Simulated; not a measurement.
**Work function of Ti(0001): what the settings cost and change**

Aim: the numerical settings behind the work function of Ti(0001), with the cost of each.

Method: plane-wave DFT, PBE, built-in PAW.

### Step 1. The starting structure

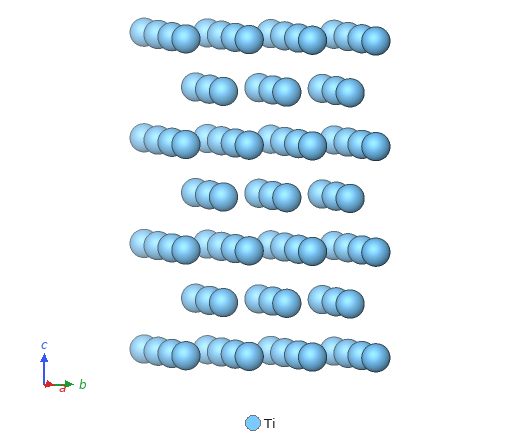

Start, viewed from the side, with the c axis up; titanium blue. 3×3×1 cells are drawn. Some periodic images of atoms are drawn too.

The cell holds 7 atoms: 7 Ti. Cell: a = 2.950 Å, b = 2.950 Å, c = 32.054 Å, α = 90.0°, β = 90.0°, γ = 60.0°. Vacuum lies along c.

### Step 2. Run, setting cutoff 200 eV

A work function rests on the faint tail of the density, so the SCF threshold is tight. The cutoff is raised first; then mesh and smearing are varied at the default cutoff.

input.yaml

```yaml
crystal:
  lattice:
    - [2.95, 0.0, 0.0]
    - [1.475, 2.5547749412, 0.0]
    - [0.0, 0.0, 32.0538]
  atoms:
    - { symbol: Ti, position: [0.0, 0.0, 0.2807779421] }
    - { symbol: Ti, position: [0.6666666667, 0.6666666667, 0.3538519614] }
    - { symbol: Ti, position: [0.0, 0.0, 0.4269259807] }
    - { symbol: Ti, position: [0.6666666667, 0.6666666667, 0.5] }
    - { symbol: Ti, position: [0.0, 0.0, 0.5730740193] }
    - { symbol: Ti, position: [0.6666666667, 0.6666666667, 0.6461480386] }
    - { symbol: Ti, position: [0.0, 0.0, 0.7192220579] }
kpoints:
  mp_grid: { grid: [16, 16, 1] }
hamiltonian:
  xc: pbe
scf:
  occupations: { method: fermi_dirac, width: 0.1 }
  convergence: { dr2_threshold: 1.0e-09 }
efield:
  axis: 3
  dipole_correction: true
  ramp_position: 0.97
  ramp_width: 0.06
basis:
  ecutwfc: "200 eV"
output:
  write_potential: true
  write_density: true
  volumetric_format: npy
  elf: true
```

Launch:

```bash
$ dft run input.yaml --threads 2 --pin off --max-ram 3072MiB --backend cpu --events-out ev --progress --plain --runs-dir out
```

Numbers of over 12 decimals in the logs are rounded to 6 here.

What it wrote:

```text
Warning: basis.ecutwfc = 200 eV is below the records' recommended 420 eV, and the density's cutoff is lower with it unless basis.ecutrho_ratio is high enough to keep the records' density cutoff: compare with a run at a higher cutoff
Warning: basis.ecutrho_ratio 4 (ecutrho = 800 eV, dense FFT grid 15×15×150): the grid does not resolve the core-correction charge of Ti (measure 0.10 e/Å^2.5); warned from 0.08. The energy and each atom's force then go with where the atoms sit on the grid: [figures from the program's tests cut] If this deck is also warned that a cutoff or its ratio is below what is recommended, mend that before anything below. First try basis.xc_grid, which is 1 on this run (the dense grid itself), where it is not refused (2, then 3). Above 1 the core-correction charge is laid on the exchange–correlation grid, and this warning is never given, whether or not the level is enough: [rest of the remark cut]
Engine: dft, aarch64-unknown-linux-gnu
Pseudopotentials: kind: paw
Pseudopotential: Ti, paw, valence charge 12, recommended cutoff 420 eV (normal), Ti.paw
Functional definition: PBE
  parameter kappa = 0.804
  parameter beta = 0.066725
  exchange = pbe_x(kappa = kappa, mu = beta*pi^2/3)
  correlation = pbe_c(beta = beta)
Crystal: 7 atoms, lattice volume = 241.576 Å³
Basis set: ecut = 200 eV, 1567 PW (Γ)
Bands: 51, of which v1, the nominal top of the filled ones, is band 42 counted from 1 (41 counted from 0)
Symmetry: 6 space group operations
k-points: 30 of 256 (time reversal used)
Non-local potential: Ti, projectors of the file, l = 0: 3, l = 1: 2, l = 2: 3, l = 3: 1
PAW form: soft (Blöchl's): semilocal exchange-correlation on the pseudo side does not see the compensation charge
PAW one-centre angular grid: Ti, 590 points (default); XC on 64 Gauss nodes
Initial density: superposition of atomic densities (neutral atoms: chi_scale 0, normalization atom), corrected by the library's trained network
Initial wavefunctions: pseudopotential atomic-orbital guess
Functional: x = pbe(κ = 0.804, μ = 0.219515), c = pbe(β = 0.066725)
SCF iter   1: F=—  HF=-17462.173662 eV  |F-HF|=—  |Δ(HF+E_count)|=         —  Δρ=6.26e-2  dr2=6.91e0  ethr=1.77e-3  p=0.000 e·Å  D=2.22e-13 V/Å  ΔV_dip=-0.00 eV  dr2_dipole=3.03e-8  V_vac-E_F(+/−)=3.53/3.53 eV  ⟨swp⟩=8.9  Hψ=6972  notcnv=0
efield: sawtooth ramp at fractional position 0.9700 (set: `efield.ramp_position`, or a place that a band, a saddle search or an elastic batch's reference lends), width 0.0600; the density the first Hamiltonian is built on has a dipole p = 0.000 e·Å; the dipole correction subtracts the counter field D = 2.22e-13 V/Å, which shifts the + side's vacuum level by -0.00 eV against the − side's; the planar-averaged density in the ramp window peaks in size at 4.7e-5 e/Å³
preconditioner: auto → LDOS  [metal: Δε(μ)=0.013 eV  Ē_g=2.500 eV  σ=0.100 eV  W_gap=0.03  n_scr=22 (ndim 8)  ℏωp=12.6 eV  f_vac=0.439  D(μ)=9.55/eV (n_scr^D=92)  β→1.0]
SCF iter   2: F=—  HF=-17460.517230 eV  |F-HF|=—  |Δ(HF+E_count)|=    1.66e0  Δρ=5.20e-2  dr2=6.24e0  ethr=1.77e-3  p=-0.000 e·Å  D=-1.54e-5 V/Å  ΔV_dip=0.00 eV  dr2_dipole=1.07e-8  V_vac-E_F(+/−)=4.93/4.93 eV  ⟨swp⟩=7.5  Hψ=11398  notcnv=0
automatic band count: the SCF goes on with 60 bands, as 51 were too few: the levels above may hold too much charge
SCF iter   3: F=—  HF=-17458.712736 eV  |F-HF|=—  |Δ(HF+E_count)|=    1.80e0  Δρ=3.19e-3  dr2=1.75e-1  ethr=1.77e-3  p=0.000 e·Å  D=9.99e-6 V/Å  ΔV_dip=-0.00 eV  dr2_dipole=1.15e-7  V_vac-E_F(+/−)=4.58/4.58 eV  ⟨swp⟩=3.2  Hψ=4056  notcnv=0  defer=1
SCF iter   4: F=—  HF=-17458.707328 eV  |F-HF|=—  |Δ(HF+E_count)|=   5.41e-3  Δρ=7.90e-4  dr2=5.26e-3  ethr=2.08e-4  p=-0.000 e·Å  D=-1.83e-6 V/Å  ΔV_dip=0.00 eV  dr2_dipole=4.67e-8  V_vac-E_F(+/−)=4.59/4.59 eV  ⟨swp⟩=2.0  Hψ=2124  notcnv=0  defer=1
SCF iter   5: F=—  HF=-17458.707010 eV  |F-HF|=—  |Δ(HF+E_count)|=   3.18e-4  Δρ=3.20e-4  dr2=4.20e-4  ethr=6.26e-6  p=0.000 e·Å  D=2.11e-6 V/Å  ΔV_dip=-0.00 eV  dr2_dipole=4.18e-10  V_vac-E_F(+/−)=4.60/4.60 eV  ⟨swp⟩=2.1  Hψ=2392  notcnv=0  defer=1
SCF iter   6: F=—  HF=-17458.706977 eV  |F-HF|=—  |Δ(HF+E_count)|=   3.25e-5  Δρ=1.10e-4  dr2=3.62e-5  ethr=5.00e-7  p=-0.000 e·Å  D=-1.56e-8 V/Å  ΔV_dip=0.00 eV  dr2_dipole=3.43e-9  V_vac-E_F(+/−)=4.59/4.60 eV  ⟨swp⟩=2.4  Hψ=2897  notcnv=0  defer=1
SCF iter   7: F=—  HF=-17458.707001 eV  |F-HF|=—  |Δ(HF+E_count)|=   2.33e-5  Δρ=2.87e-5  dr2=3.73e-6  ethr=4.31e-8  p=0.000 e·Å  D=2.03e-7 V/Å  ΔV_dip=-0.00 eV  dr2_dipole=3.92e-10  V_vac-E_F(+/−)=4.59/4.60 eV  ⟨swp⟩=2.5  Hψ=3083  notcnv=0  defer=1
SCF iter   8: F=—  HF=-17458.707012 eV  |F-HF|=—  |Δ(HF+E_count)|=   1.14e-5  Δρ=6.75e-6  dr2=3.31e-7  ethr=4.44e-9  p=0.000 e·Å  D=3.36e-8 V/Å  ΔV_dip=-0.00 eV  dr2_dipole=1.70e-12  V_vac-E_F(+/−)=4.59/4.60 eV  ⟨swp⟩=2.7  Hψ=2963  notcnv=0  defer=1
SCF iter   9: F=—  HF=-17458.707012 eV  |F-HF|=—  |Δ(HF+E_count)|=   1.57e-7  Δρ=2.27e-6  dr2=1.80e-8  ethr=3.95e-10  p=0.000 e·Å  D=5.79e-9 V/Å  ΔV_dip=-0.00 eV  dr2_dipole=3.43e-12  V_vac-E_F(+/−)=4.59/4.60 eV  ⟨swp⟩=2.7  Hψ=2626  notcnv=0  defer=1
SCF iter  10: F=—  HF=-17458.707012 eV  |F-HF|=—  |Δ(HF+E_count)|=   9.92e-9  Δρ=7.42e-7  dr2=2.52e-9  ethr=2.14e-11  p=-0.000 e·Å  D=-5.75e-8 V/Å  ΔV_dip=0.00 eV  dr2_dipole=3.85e-14  V_vac-E_F(+/−)=4.59/4.60 eV  ⟨swp⟩=3.1  Hψ=3471  notcnv=0  defer=1
SCF iter  11: F=-17458.707012 eV  HF=-17458.707012 eV  |F-HF|=1.13e-10  |Δ(HF+E_count)|=   1.61e-9  Δρ=1.82e-7  dr2=3.38e-10  ethr=1.19e-12  p=0.000 e·Å  D=3.95e-10 V/Å  ΔV_dip=-0.00 eV  dr2_dipole=1.34e-13  V_vac-E_F(+/−)=4.59/4.60 eV  ⟨swp⟩=6.9  Hψ=4904  notcnv=0
WARN: efield: at this solve's end the planar-averaged density reaches 6.04e-5 e/Å³ inside the ramp window [0.9388, 0.0612] (bound 1e-5 e/Å³); by the running means of the window's planes the mean density over a ramp is at most 4.89e-5 e/Å³, which is held to the bound (the quickstart, § The vacuum guard, A window that rings); the window's nearer edge stands 7.04 Å from this solve's nearest atom along the axis. Its work [...]
SCF 1 converged in 11 iterations: F = -17458.707012 eV  dr2 = 3.38e-10
  greatest PAW one-centre occupation: 1.091 electrons in one spin orbital (limit 2), on the Ti atom at site 0 (counted from 0), in its partial waves of l = 1
WARN: The output density's exchange-correlation potential varies sharply where the density is thin. Do not read a vacuum level from v_tot or v_xc, or from such a field of the output density. On a cell that repeats whose density bears no net charge and no dipole along the vacuum's axis use v_es (v_loc + v_h of the components); under efield.dipole_correction with no amplitude use v_es + v_field, which holds any externa [...]
SCF converged after 11 iterations
Free energy (F): -17458.707012 eV
Harris-Foulkes:  -17458.707012 eV  (|F-HF|=1.13e-10)
Internal energy: -17458.344564 eV  (E = F + TS)
E sigma→0 (E₀):  -17458.525788 eV
Entropy (-TS):   -0.362448 eV (-51.778 meV/atom)
Fermi energy:    4.655196 eV
Dipole field:    D = -0.000000 V/Å  (p = -0.000001 e·Å, saw-weighted, corrected)
Work function:   Φ+ = 4.5943 eV (in doubt: plateau slope 1.5e-2 eV/Å)   Φ− = 4.5968 eV (in doubt: plateau slope 1.4e-2 eV/Å)
Levels:          The Fermi level and band energies are counted from a zero that moves with the ramp; work functions are not
Vacuum region:   at the solve's end the planar-averaged density reaches 6.04e-5 e/Å³ inside the ramp window [0.9388, 0.0612] (bound 1e-5 e/Å³); by the running means of the window's planes the mean density over a ramp is at most 4.89e-5 e/Å³, which is held to the bound (the quickstart, § The vacuum guard, A window that rings)
--- Per-component energies (eV) ---
  E_band       = -1903.101438
  E_kinetic    = 1969.021688
  E_local      = -115275.777207  (includes V_loc(G=0)·N_el)
  E_nonlocal   = 37.646290
  E_hartree    = 56736.844628
  E_xc         = -693.915268
  E_vxc        = -868.548214  (∫ρ·V_xc dr)
  E_paw        = -7333.002511  (= ΣΔE_a)
  E_vpaw       = -1239.154224  (= ΣTr[D̂ρ^β])
  E_aug_tail   = 0.016168  (compensation charges beyond the density's cutoff)
  E_efield     = 0.000000  (sawtooth field / dipole correction)
  E_vefield    = 0.000000  (∫n·V_field dr)
  E_ewald      = 47100.821647
  E_smearing   = -0.362448  (= −TS)
  E_closure    = -0.000000  (closes the sum)
  Σ components = -17458.707012   (vs F -17458.707012, Δ=0.00e0)
--- Band table (eV; the first three rows and the last of 30) ---
  k-point 0: bands = [... 38 lower, 5.0074, 5.2143, 5.2143, 5.2200, 5.2200, 5.2259, 5.3302, 5.3390, ... 14 higher]
  k-point 1: bands = [... 38 lower, 4.8798, 5.0652, 5.1176, 5.1359, 5.2225, 5.2958, 5.3379, 5.3860, ... 14 higher]
  k-point 2: bands = [... 38 lower, 4.6162, 4.7258, 4.7693, 4.9064, 4.9188, 5.0427, 5.1763, 5.3266, ... 14 higher]
  k-point 29: bands = [... 38 lower, 3.7243, 4.0267, 4.0512, 4.5894, 4.6861, 4.7408, 4.8420, 4.9008, ... 14 higher]
```

Elapsed: 27 s, on 2 threads of Arm Neoverse N1, shared host; peak memory 0.42 GiB; 52 s of CPU time.

In the SCF lines HF is the Harris–Foulkes energy and dr2 the Hartree energy of the density residual, in eV; the loop may stop once dr2 is under the threshold and the program's other checks hold. Hψ counts applications of the Hamiltonian.

This step gave:

```yaml
energy_at_zero_smearing: -17458.5258 eV
work_function_upper_face: 4.594 eV
```

Running mean over 2.3423 Å of the planar mean; the ramp of the sawtooth is left out. Table of electron's electrostatic potential energy less the Fermi level by z:

```tsv
z (Å)	electron's electrostatic potential energy less the Fermi level (eV)
4	4.54
6	4.27
8	-3.19
10	-6.68
12	-6.76
14	-6.76
16	-6.78
18	-6.76
20	-6.76
22	-6.68
24	-3.56
26	4.24
28	4.54
```

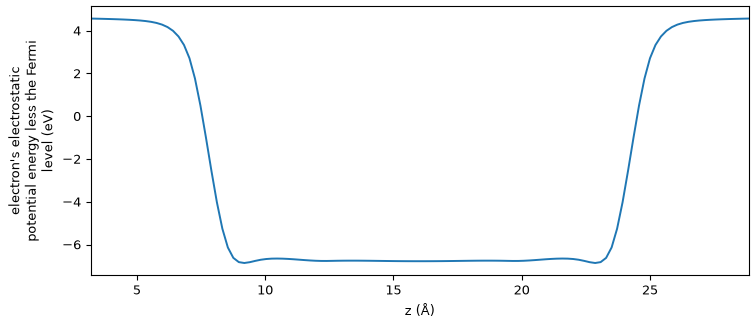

Electron's electrostatic potential energy less the Fermi level, plotted against z.

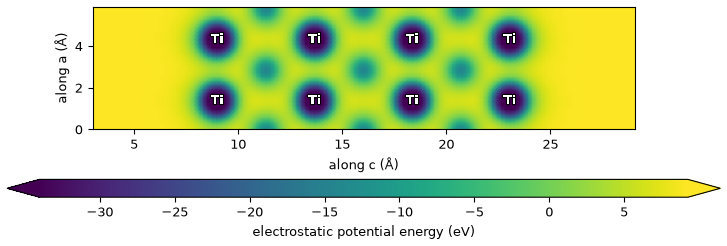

Electrostatic potential energy in the ca plane at fractional y = 0.000, with atoms of Ti within 0.2 Å of it. With pseudopotentials it is smooth inside the atoms' cores, unlike the true potential. The map starts off the cell's origin, so that atoms lie inside it. The far vacuum is left out of the map.

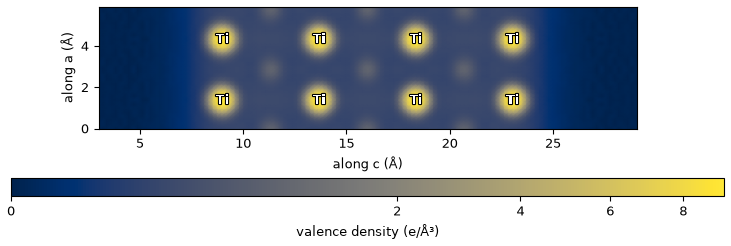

Valence density in the ca plane at fractional y = 0.000, with atoms of Ti within 0.2 Å of it. It is the smooth field of the valence electrons, not physical close to the nuclei. The map starts off the cell's origin, so that atoms lie inside it. The colour scale is stretched toward low values. The far vacuum is left out of the map.

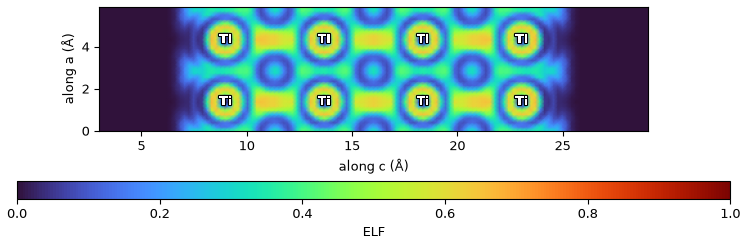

ELF in the ca plane at fractional y = 0.000, with atoms of Ti within 0.2 Å of it. It is the smooth field of the valence electrons, not physical close to the nuclei. The map starts off the cell's origin, so that atoms lie inside it. The far vacuum is left out of the map.

The work function is 4.594 eV. The program marks this work function as in doubt.

### Step 3. Run

input.yaml: that of step 2 with these lines changed.

```diff
@@ -26,3 +26,3 @@
 basis:
-  ecutwfc: "200 eV"
+  ecutwfc: "300 eV"
 output:
@@ -31,2 +31 @@
   volumetric_format: npy
-  elf: true
```

What it wrote:

```text
[...]
Crystal: 7 atoms, lattice volume = 241.576 Å³
Basis set: ecut = 300 eV, 2761 PW (Γ)
Bands: 51, of which v1, the nominal top of the filled ones, is band 42 counted from 1 (41 counted from 0)
Symmetry: 6 space group operations
k-points: 30 of 256 (time reversal used)
[...]
k-point 0: bands = [... 38 lower, 4.9362, 5.0751, 5.2604, 5.3221, 5.3349, 5.3349, 5.3513, 5.3513, ... 5 higher]
  k-point 1: bands = [... 38 lower, 4.8544, 4.9911, 5.0975, 5.2244, 5.2259, 5.2815, 5.3164, 5.3845, ... 5 higher]
  k-point 2: bands = [... 38 lower, 4.6185, 4.7510, 4.9104, 4.9755, 5.0061, 5.0909, 5.2256, 5.3983, ... 5 higher]
  k-point 29: bands = [... 38 lower, 3.6692, 3.9890, 4.0259, 4.4312, 4.5353, 4.6160, 4.7541, 4.7733, ... 5 higher]
[key lines of the parts left out:]
SCF converged after 11 iterations
Free energy (F): -17494.967700 eV
Fermi energy:    4.654473 eV
Dipole field:    D = -0.000000 V/Å  (p = -0.000000 e·Å, saw-weighted, corrected)
Work function:   Φ+ = 4.4136 eV   Φ− = 4.4137 eV
```

The job ended after 38 s (2 threads; peak memory 0.49 GiB).

The work function is 4.414 eV, -0.181 eV from the run “cutoff 200 eV”, at 1.4 times its CPU time.

### Step 4. Run

input.yaml: that of step 3 with these lines changed.

```diff
@@ -26,3 +26,3 @@
 basis:
-  ecutwfc: "300 eV"
+  ecutwfc: "420 eV"
 output:
```

What it wrote:

```text
[...]
Crystal: 7 atoms, lattice volume = 241.576 Å³
Basis set: ecut = 420 eV, 4655 PW (Γ)
Bands: 51, of which v1, the nominal top of the filled ones, is band 42 counted from 1 (41 counted from 0)
Symmetry: 6 space group operations
k-points: 30 of 256 (time reversal used)
[...]
k-point 0: bands = [... 38 lower, 4.9348, 5.0763, 5.2613, 5.3221, 5.3287, 5.3287, 5.3491, 5.3491, ... 5 higher]
  k-point 1: bands = [... 38 lower, 4.8569, 4.9973, 5.1014, 5.2295, 5.2305, 5.2839, 5.3196, 5.3886, ... 5 higher]
  k-point 2: bands = [... 38 lower, 4.6230, 4.7554, 4.9159, 4.9829, 5.0148, 5.0970, 5.2307, 5.4038, ... 5 higher]
  k-point 29: bands = [... 38 lower, 3.6754, 3.9951, 4.0333, 4.4411, 4.5462, 4.6264, 4.7631, 4.7820, ... 5 higher]
[key lines of the parts left out:]
SCF converged after 10 iterations
Free energy (F): -17495.871346 eV
Fermi energy:    4.660878 eV
Dipole field:    D = -0.000000 V/Å  (p = -0.000000 e·Å, saw-weighted, corrected)
Work function:   Φ+ = 4.4094 eV   Φ− = 4.4094 eV
```

Run time: 51 s. Hardware: 2 threads; peak memory 0.65 GiB.

The work function is 4.409 eV, -0.185 eV from the run “cutoff 200 eV”, at 1.9 times its CPU time.

### Step 5. Slab

input.yaml: that of step 4 with these lines changed.

```diff
@@ -26,3 +26,3 @@
 basis:
-  ecutwfc: "420 eV"
+  ecutwfc: "600 eV"
 output:
```

What it wrote:

```text
[...]
Crystal: 7 atoms, lattice volume = 241.576 Å³
Basis set: ecut = 600 eV, 8007 PW (Γ)
Bands: 51, of which v1, the nominal top of the filled ones, is band 42 counted from 1 (41 counted from 0)
Symmetry: 6 space group operations
k-points: 30 of 256 (time reversal used)
[...]
k-point 0: bands = [... 38 lower, 4.9344, 5.0757, 5.2607, 5.3214, 5.3284, 5.3284, 5.3489, 5.3489, ... 5 higher]
  k-point 1: bands = [... 38 lower, 4.8563, 4.9969, 5.1006, 5.2293, 5.2301, 5.2836, 5.3193, 5.3883, ... 5 higher]
  k-point 2: bands = [... 38 lower, 4.6225, 4.7548, 4.9157, 4.9827, 5.0146, 5.0967, 5.2304, 5.4035, ... 5 higher]
  k-point 29: bands = [... 38 lower, 3.6751, 3.9948, 4.0330, 4.4406, 4.5458, 4.6260, 4.7628, 4.7816, ... 5 higher]
[key lines of the parts left out:]
SCF converged after 10 iterations
Free energy (F): -17495.880111 eV
Fermi energy:    4.660540 eV
Dipole field:    D = -0.000000 V/Å  (p = -0.000000 e·Å, saw-weighted, corrected)
Work function:   Φ+ = 4.4093 eV   Φ− = 4.4093 eV
```

Elapsed: 86 s, on 2 threads; peak memory 0.95 GiB.

The work function is 4.409 eV, -0.000 eV from the run “cutoff 420 eV”, at 1.7 times its CPU time.

### Step 6. Run

input.yaml: that of step 5 with these lines changed.

```diff
@@ -14,3 +14,3 @@
 kpoints:
-  mp_grid: { grid: [16, 16, 1] }
+  mp_grid: { grid: [3, 3, 1] }
 hamiltonian:
@@ -25,4 +25,2 @@
   ramp_width: 0.06
-basis:
-  ecutwfc: "600 eV"
 output:
```

What it wrote:

```text
[...]
Crystal: 7 atoms, lattice volume = 241.576 Å³
Basis set: ecut = 420 eV, 4655 PW (Γ)
Bands: 51, of which v1, the nominal top of the filled ones, is band 42 counted from 1 (41 counted from 0)
Symmetry: 6 space group operations
k-points: 3 of 9 (time reversal used)
[...]
Work function:   Φ+ = 4.4572 eV   Φ− = 4.4572 eV
[...]
--- Band table (eV) ---
  k-point 0: bands = [... 38 lower, 4.9218, 5.0431, 5.2464, 5.2911, 5.2914, 5.2914, 5.3217, 5.3217, ... 5 higher]
  k-point 1: bands = [... 38 lower, 3.8889, 4.0880, 4.1330, 4.6477, 4.6642, 5.0519, 5.1410, 5.2559, ... 5 higher]
  k-point 2: bands = [... 38 lower, 3.5454, 3.9265, 3.9574, 4.4350, 4.5351, 4.5892, 4.7052, 4.7060, ... 5 higher]
[key lines of the parts left out:]
SCF converged after 12 iterations
Free energy (F): -17495.770757 eV
Fermi energy:    4.650609 eV
Dipole field:    D = -0.000000 V/Å  (p = -0.000000 e·Å, saw-weighted, corrected)
```

It took 5.8 s on 2 threads; peak memory 0.41 GiB.

The work function is 4.457 eV, +0.048 eV from the run “cutoff 420 eV”, at 0.11 times its CPU time.

### Step 7. Slab

input.yaml: that of step 6 with these lines changed.

```diff
@@ -14,3 +14,3 @@
 kpoints:
-  mp_grid: { grid: [3, 3, 1] }
+  mp_grid: { grid: [5, 5, 1] }
 hamiltonian:
```

What it wrote:

```text
[...]
Crystal: 7 atoms, lattice volume = 241.576 Å³
Basis set: ecut = 420 eV, 4655 PW (Γ)
Bands: 51, of which v1, the nominal top of the filled ones, is band 42 counted from 1 (41 counted from 0)
Symmetry: 6 space group operations
k-points: 5 of 25 (time reversal used)
[...]
k-point 0: bands = [... 38 lower, 4.9383, 5.0786, 5.2685, 5.3281, 5.3342, 5.3342, 5.3636, 5.3636, ... 5 higher]
  k-point 1: bands = [... 38 lower, 4.3129, 4.4975, 4.5580, 4.7012, 4.7738, 4.9972, 5.1019, 5.3556, ... 5 higher]
  k-point 2: bands = [... 38 lower, 3.8416, 3.9839, 4.0327, 4.8022, 4.8350, 5.3695, 5.4304, 5.4396, ... 5 higher]
  k-point 4: bands = [... 38 lower, 3.7688, 4.0603, 4.1603, 4.4813, 4.5938, 4.7883, 4.8594, 4.9497, ... 5 higher]
[key lines of the parts left out:]
SCF converged after 10 iterations
Free energy (F): -17495.954867 eV
Fermi energy:    4.660320 eV
Dipole field:    D = 0.000000 V/Å  (p = 0.000001 e·Å, saw-weighted, corrected)
Work function:   Φ+ = 4.4171 eV   Φ− = 4.4171 eV
```

Wall time 8.5 s (2 threads); peak memory 0.44 GiB.

The work function is 4.417 eV, +0.008 eV from the run “cutoff 420 eV”, at 0.16 times its CPU time.

(Part 1 of 2 ends here.)

[Logs are printed without paths, hosts, clocks, repeated set-up lines and the standing remarks that a program may print on its own settings, such as how far it seeks lower states.]

[Hosts, paths, dates, database ids (printed as entryN), source tags and the programs' standing remarks are cut or masked in the printed files.]

[Maps of the electrostatic potential energy from the program leave out the sawtooth potential of an applied field or a dipole correction, so their vacuum need not be flat; planar profiles and work functions include it.]
